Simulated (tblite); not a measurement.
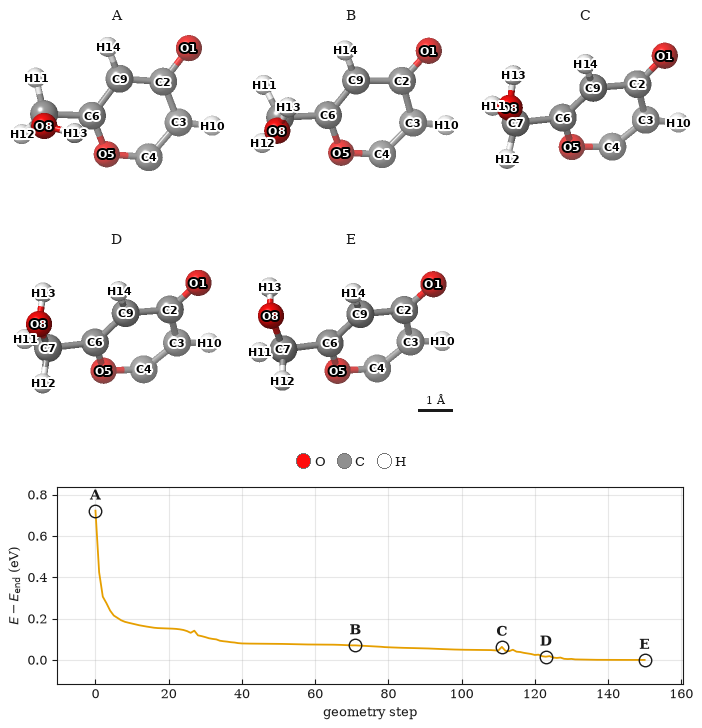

Frames of a relaxation of C6H5O3 (multiplicity 2), marked on the history of the run. The picture is a ball-and-stick view, seen at a tilt.

These are results of GFN2-xTB geometry optimisation, gas phase in tblite 0.8.0, not measurements. 

Describe the path.

Answer. The largest move after the best rigid fit is that of H13, 2.60 Å. By element the largest moves are H 2.60 Å, O 1.07 Å, C 0.77 Å. Some distances before and after: C2–C3 1.391 → 1.483 Å, C2–C9 1.377 → 1.452 Å, O1–C2 1.267 → 1.212 Å, C3–C4 1.371 → 1.323 Å. Among the angles between lasting bonds that change: O8–C7–H12 114.5° → 106.0°, C6–C7–O8 105.9° → 113.8°, O8–C7–H11 105.0° → 112.0°. Among other motions, torsion angles change about C6–C7 by about 110°, C7–O8 by about 60°. The energy falls by 0.722 eV in 150 geometry steps. From step 0 to 71: H13 moves most (1.03 Å), energy −0.652 eV. From step 71 to 111: H13 moves most (1.04 Å), energy −0.007 eV. From step 111 to 123: H13 moves most (0.32 Å), energy −0.047 eV. From step 123 to 150: H13 moves most (0.41 Å), energy −0.016 eV.

| step | E − E(0), eV |
| --- | --- |
| 0 | 0.0000 |
| 1 | -0.2981 |
| 2 | -0.4163 |
| 3 | -0.4479 |
| 4 | -0.4837 |
| 5 | -0.5075 |
| 6 | -0.5187 |
| 7 | -0.5304 |
| 8 | -0.5378 |
| 9 | -0.5424 |
| 10 | -0.5463 |
| 17 | -0.5683 |
| 25 | -0.5828 |
| 32 | -0.6208 |
| 39 | -0.6412 |
| 47 | -0.6440 |
| 54 | -0.6461 |
| 62 | -0.6481 |
| 69 | -0.6512 |
| 76 | -0.6569 |
| 84 | -0.6639 |
| 91 | -0.6671 |
| 98 | -0.6720 |
| 106 | -0.6739 |
| 113 | -0.6800 |
| 121 | -0.6969 |
| 128 | -0.7171 |
| 135 | -0.7213 |
| 143 | -0.7224 |
| 150 | -0.7225 |

Cost: the GFN2-xTB geometry optimisation behind this (14 atoms in its input) took 0.8 s (wall time) on one thread of AMD EPYC 9B14, with a peak memory of 0.18 GiB. The host was shared with other jobs.
